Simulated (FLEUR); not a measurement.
# Magnetic state of Ag/2 ML Fe on Ag(111), hcp site, 3 substrate layers from several starts, part 3 of 3

Does Ag/2 ML Fe on Ag(111), hcp site, 3 substrate layers prefer parallel or opposed moments?

FLEUR MaX-R8.1; PBE; all-electron FLAPW film, Dirac cores, scalar-relativistic bands.

So far, largest spin moment in the muffin-tin sphere (μB): step 2 (order 1, typed as ferro ++) 2.82; step 3 (order 2, typed as antiferro +-) 2.63.

### Step 6. Spin–orbit coupling, moments along z

Level of this step: PBE; all-electron FLAPW film, Dirac cores, scalar-relativistic bands with spin-orbit coupling (FLEUR).

Spin–orbit coupling ties the spins to the lattice and lets orbital moments form.

A new self-consistent run of the start ferro ++, with the moments along z.

inp.xml reads:

```
<?xml version="1.0" encoding="UTF-8" standalone="no"?>
<fleurInput fleurInputVersion="0.39">
   <comment>
      FeAg2
   </comment>
   <calculationSetup>
      <cutoffs Kmax="3.63" Gmax="10.9" GmaxXC="10.9" numbands="220"/>
      <scfLoop itmax="120" minDistance="0.00002" maxIterBroyd="15" imix="Anderson" alpha="0.03" precondParam="0.0" spinf="2.0" sdNocoIR="T"/>
      <coreElectrons ctail="T" frcor="F" kcrel="0" coretail_lmax="0"/>
      <xcFunctional name="pbe" relativisticCorrections="F"/>
      <magnetism jspins="2"/>
      <soc l_soc="T" theta="0.0" phi="0.0" spav="F"/>
      <expertModes spex="0" secvar="F"/>
      <geometryOptimization l_f="F" forcealpha="1.0" forcemix="BFGS" epsdisp="0.00001" epsforce="0.00001"/>
      <ldaU l_linMix="F" mixParam="0.05" spinf="1.0"/>
   </calculationSetup>
   <cell>
      <bzIntegration valenceElectrons="100.0" mode="hist" fermiSmearingEnergy="0.00293995">
         <kPointListSelection listName="default-1"/>
         <xi:include xmlns:xi="http://www.w3.org/2001/XInclude" href="kpts.xml"> </xi:include>
      </bzIntegration>
      <xi:include xmlns:xi="http://www.w3.org/2001/XInclude" href="sym.xml"> </xi:include>
      <filmLattice scale="1.0" dVac="26.51" dTilda="29.01">
         <bravaisMatrixFilm>
            <row-1>    5.4592016751835271    -0.0000005234163420</row-1>
            <row-2>   -2.7296003842937093     4.7278075968099076</row-2>
         </bravaisMatrixFilm>
         <vacuumEnergyParameters vacuum="1" spinUp="-.25" spinDown="-.25"/>
         <vacuumEnergyParameters vacuum="2" spinUp="-.25" spinDown="-.25"/>
      </filmLattice>
   </cell>
   <atomSpecies>
      <species name="Silver (Ag)" element="Ag" atomicNumber="47">
         <mtSphere radius="2.59" gridPoints="857" logIncrement="0.015"/>
         <atomicCutoffs lmax="10" lnonsphr="8"/>
         <electronConfig flipSpins="F">
            <coreConfig>(1s1/2) (2s1/2) (2p1/2) (2p3/2) (3s1/2) (3p1/2) (3p3/2) (4s1/2) (3d3/2) (3d5/2)</coreConfig>
            <valenceConfig>(4p1/2) (4p3/2) (5s1/2) (4d3/2) (4d5/2)</valenceConfig>
            <stateOccupation state="(5s1/2)" spinUp="0.500000" spinDown="0.500000"/>
         </electronConfig>
         <energyParameters s="5" p="5" d="4" f="4"/>
         <lo type="SCLO" l="1" n="4" eDeriv="0"/>
      </species>
      <species name="Iron (Fe) 2.801" element="Fe" atomicNumber="26">
         <mtSphere radius="2.26" gridPoints="747" logIncrement="0.016"/>
         <atomicCutoffs lmax="8" lnonsphr="6"/>
         <electronConfig flipSpins="F">
            <coreConfig>(1s1/2) (2s1/2) (2p1/2) (2p3/2)</coreConfig>
            <valenceConfig>(3s1/2) (3p1/2) (3p3/2) (4s1/2) (3d3/2) (3d5/2)</valenceConfig>
            <stateOccupation state="(3d3/2)" spinUp="1.4005" spinDown="0.9995"/>
            <stateOccupation state="(3d5/2)" spinUp="3.0" spinDown="0.6"/>
         </electronConfig>
         <energyParameters s="4" p="4" d="3" f="4"/>
         <lo type="SCLO" l="0" n="3" eDeriv="0"/>
         <lo type="SCLO" l="1" n="3" eDeriv="0"/>
      </species>
   </atomSpecies>
   <atomGroups>
      <atomGroup species="Silver (Ag)">
         <filmPos label="                   1">.0000000000 .0000000000 -10.2652973733</filmPos>
         <force calculate="T" relaxXYZ="TTT"/>
      </atomGroup>
      <atomGroup species="Silver (Ag)">
         <filmPos label="                   2">-1.000/3.000 1.000/3.000 -5.8078958055</filmPos>
         <force calculate="T" relaxXYZ="TTT"/>
      </atomGroup>
      <atomGroup species="Silver (Ag)">
         <filmPos label="                   3">1.000/3.000 -1.000/3.000 -1.3504942377</filmPos>
         <force calculate="T" relaxXYZ="TTT"/>
      </atomGroup>
      <atomGroup species="Iron (Fe) 2.801">
         <filmPos label="                   4">-1.000/3.000 1.000/3.000 2.6725144824</filmPos>
         <force calculate="T" relaxXYZ="TTT"/>
      </atomGroup>
      <atomGroup species="Iron (Fe) 2.801">
         <filmPos label="                   5">1.000/3.000 -1.000/3.000 6.2423356399</filmPos>
         <force calculate="T" relaxXYZ="TTT"/>
      </atomGroup>
      <atomGroup species="Silver (Ag)">
         <filmPos label="                   6">-1.000/3.000 1.000/3.000 10.2652973733</filmPos>
         <force calculate="T" relaxXYZ="TTT"/>
      </atomGroup>
   </atomGroups>
   <output dos="F" band="F" slice="F">
      <bandDOS minEnergy="-.5*Htr" maxEnergy="0.5*Htr" sigma="0.015" storeEVData="T"/>
      <plotting iplot="0" polar="F">
         <plot TwoD="T" vec1="  1.0  0.0  0.0" vec2="  0.0  1.0  0.0" vec3="  0.0  0.0  1.0" zero="  0.0  0.0 -0.5" file="plot"/>
      </plotting>
      <moessbauerParams electricFieldGradient="F" isomerShift="F" coreHyperfine="F" valenceHyperfine="F"/>
   </output>
</fleurInput>
```

crystal.txt reads:

```
FeAg2
&input film=T cartesian=F /
2.88888511627  -0.00000027698  0.00000000000
-1.44444231826  2.50184803780  0.00000000000
0.00000000000  0.00000000000  1.00000000000
1.8897261246
1.0 1.0 1.0

6
47 0.00000000000  0.00000000000  -10.26529737325
47 0.66666666667  0.33333333333  -5.80789580548
47 0.33333333333  0.66666666667  -1.35049423771
26 0.66666666667  0.33333333333  2.67251448238 : 2.801
26 0.33333333333  0.66666666667  6.24233563993 : 2.801
47 0.66666666667  0.33333333333  10.26529737325

&soc 0.0000000 0.0000000 /
&kpt div1=12 div2=12 div3=1 gamma=T /
```

Run with:

```console
$ OMP_NUM_THREADS=1 inpgen -f crystal.txt > inpgen.log  # inp.xml is then edited as shown
$ OMP_NUM_THREADS=1 mpirun -n 4 fleur_MPI > fleur.log
```

Log:

```text
[banner, memory and clock lines left out]
Welcome to FLEUR        (www.flapw.de)
      MaX-Release 8.1          (www.max-centre.eu)

 ========== k-point set info ==========
 Selected k-point list: default-1
 k-point list type: mesh
 0 x 0 x 0
 Number of k points: 52

 [... set-up left out ...]
 Iteration:     1   Distance:      62.78952239 me/bohr^3
 Iteration:     2   Distance:     112.66774275 me/bohr^3
 Iteration:     3   Distance:      70.41416625 me/bohr^3
 Iteration:     4   Distance:      50.14642658 me/bohr^3
 Iteration:     5   Distance:      27.30899917 me/bohr^3
 Iteration:     6   Distance:      16.47720436 me/bohr^3
 Iteration:     7   Distance:      20.29348566 me/bohr^3
 Iteration:     8   Distance:      14.92910115 me/bohr^3
 Iteration:     9   Distance:       8.36079080 me/bohr^3
 Iteration:    10   Distance:       7.60797261 me/bohr^3
[... 34 iterations left out ...]
 Iteration:    45   Distance:       0.00065870 me/bohr^3
 Iteration:    46   Distance:       0.00037412 me/bohr^3
 Iteration:    47   Distance:       0.00082597 me/bohr^3
 Iteration:    48   Distance:       0.00029505 me/bohr^3
 Iteration:    49   Distance:       0.00018004 me/bohr^3
 Iteration:    50   Distance:       0.00007792 me/bohr^3
 Iteration:    51   Distance:       0.00006947 me/bohr^3
 Iteration:    52   Distance:       0.00008342 me/bohr^3
 Iteration:    53   Distance:       0.00003261 me/bohr^3
 Iteration:    54   Distance:       0.00001912 me/bohr^3

 ********************************************************************
 Run finished successfully
 Stop message:
   all done
 ********************************************************************

--- out.xml (last complete iteration) ---
<iteration numberForCurrentRun="   54" overallNumber="   54">
         [... left out ...]
         <bandgap value="0.0000000000" units="eV"/>
         <sumValenceSingleParticleEnergies value="-108.7925721051" units="Htr"/>
         <FermiEnergy value="-0.1537564364" units="Htr"/>
         [... left out ...]
         <magneticMomentsInMTSpheres units="muBohr">
            <globalMagMoment atomType="1" vec="0.00000   0.00000  -0.00125"/>
            <globalMagMoment atomType="2" vec="0.00000   0.00000  -0.00249"/>
            <globalMagMoment atomType="3" vec="0.00000   0.00000   0.00939"/>
            <globalMagMoment atomType="4" vec="0.00000   0.00000   2.81615"/>
            <globalMagMoment atomType="5" vec="0.00000   0.00000   2.81334"/>
            <globalMagMoment atomType="6" vec="0.00000   0.00000   0.00661"/>
         </magneticMomentsInMTSpheres>
         <orbitalMomentsInMTSpheres units="muBohr">
            <globalMagMoment atomType="1" vec="0.00000   0.00000  -0.00005"/>
            <globalMagMoment atomType="2" vec="0.00000   0.00000  -0.00008"/>
            <globalMagMoment atomType="3" vec="0.00000   0.00000   0.00292"/>
            <globalMagMoment atomType="4" vec="0.00000   0.00000   0.07672"/>
            <globalMagMoment atomType="5" vec="0.00000   0.00000   0.08218"/>
            <globalMagMoment atomType="6" vec="0.00000   0.00000   0.00189"/>
         </orbitalMomentsInMTSpheres>
         [... left out ...]
         <totalEnergy value="   -23814.7789762707" units="Htr">
            <sumOfEigenvalues value="   -14306.6413316737">
               <coreElectrons value="-14197.8487595686"/>
               <valenceElectrons value="-108.7925721051"/>
            </sumOfEigenvalues>
         [... left out ...]
            <freeEnergy value="-23814.7829728424"/>
            <extrapolationTo0K value="-23814.7809745566"/>
         </totalEnergy>
         <densityConvergence units="me/bohr^3">
            <chargeDensity spin="1" distance="0.0000086292"/>
            <chargeDensity spin="2" distance="0.0000157205"/>
            <overallChargeDensity distance="0.0000191246"/>
            <spinDensity distance="0.0000166566"/>
         </densityConvergence>
      </iteration>
```

Elapsed: 34 min, on 4 MPI ranks of Arm Neoverse V1, shared host; peak memory 1.2 GiB; 2.3 h of CPU time.

Spin moment in the muffin-tin sphere by atom:

| atom | spin moment in the muffin-tin sphere (μB) |
| --- | --- |
| Ag1 | 0.00 |
| Ag2 | 0.00 |
| Ag3 | 0.01 |
| Fe4 | 2.82 |
| Fe5 | 2.81 |
| Ag6 | 0.01 |

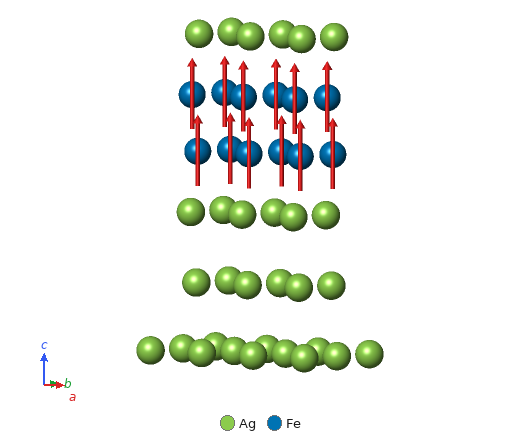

Spin moment in the muffin-tin sphere as arrows, the longest 2.82 μB. Up and down stand for the sign. Arrows give size and sign along the axis of quantisation, drawn up and down the page. 3×2×1 cells are drawn. Some periodic images of atoms are drawn too.

Numbers from this step:

```
free energy                                                       : -648033.2578 eV
program's band gap on this mesh (in a metal only a level spacing) : 0 eV
magnetization                                                     : 5.599 μB
final state                                                       : ferromagnetic
orbital moment along the spin                                     : 0.07672 μB
```

Orbital moment in the sphere, along the spin axis by atom:

| atom | orbital moment in the sphere, along the spin axis (μB) |
| --- | --- |
| Ag1 | -0.0001 |
| Ag2 | -0.0001 |
| Ag3 | 0.0029 |
| Fe4 | 0.0767 |
| Fe5 | 0.0822 |
| Ag6 | 0.0019 |

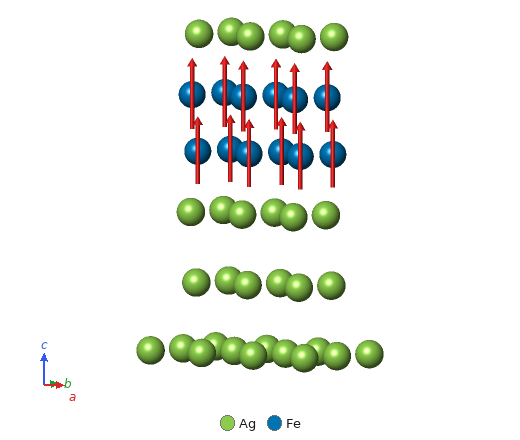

Orbital moment in the sphere, along the spin axis as arrows, the longest 0.0822 μB. Up and down stand for the sign. Arrows give size and sign along the axis of quantisation, drawn up and down the page. 3×2×1 cells are drawn. Some periodic images of atoms are drawn too.

### Step 7. What came out

| Property | Result |
| --- | --- |
| lowest state found | ferromagnetic (typed ferro ++) |
| largest site spin moment | 2.82 μB |
| next finished state | antiferromagnetic, 170 meV a seeded atom higher |
| energy gained by spin polarisation | 602 meV a seeded atom |
| orbital moment on the atom of largest spin, along its spin (spin–orbit run) | 0.0767 μB |

**Reading.** The lowest state found is ferromagnetic, reached from the start ferro ++, with moments up to 2.82 μB. The next finished state costs 170 meV a seeded atom. The orbital moment is parallel to the spin. Only 3 starts were tried; other patterns of signs, canted and longer-period orders were not. A substrate of 3 unrelaxed layers is a model; thickness and relaxation can move these numbers.

[Logs and program files are shortened in this print: banners, set-up blocks, solver, clock and traceback lines can be left out without a mark of their own.]

[Logs are printed without paths, hosts, clocks, repeated set-up lines and the standing remarks that a program may print on its own settings, such as how far it seeks lower states.]

[Hosts, paths, dates, database ids (printed as entryN), source tags and the programs' standing remarks are cut or masked in the printed files.]

[Where a cell is said to come from a database of computed structures, the database is the Materials Project.]
